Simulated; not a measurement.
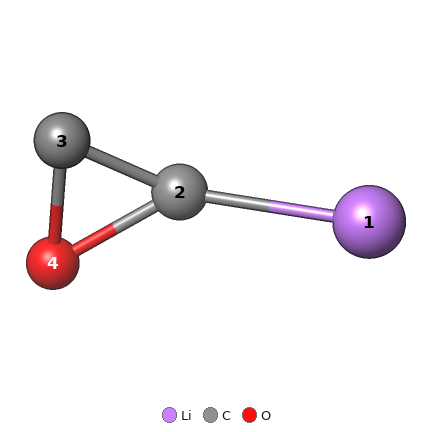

The species has charge −1 and is a spin singlet. The geometry was computed by an optimisation with PBE0-D4/def2-TZVPD. No frequency run is at hand to confirm it as a minimum.

Give the bond lengths.

```json
{"bond": "Li1–C2", "length (Å)": "1.930"}
{"bond": "C2–C3", "length (Å)": "1.363"}
{"bond": "C2–O4", "length (Å)": "1.464"}
{"bond": "C3–O4", "length (Å)": "1.441"}
```

The PBE0-D4/def2-TZVPD run behind this (4 atoms in its input) took 20 s on 2 threads of Arm Neoverse V2. The host was shared, and the program was a development build.
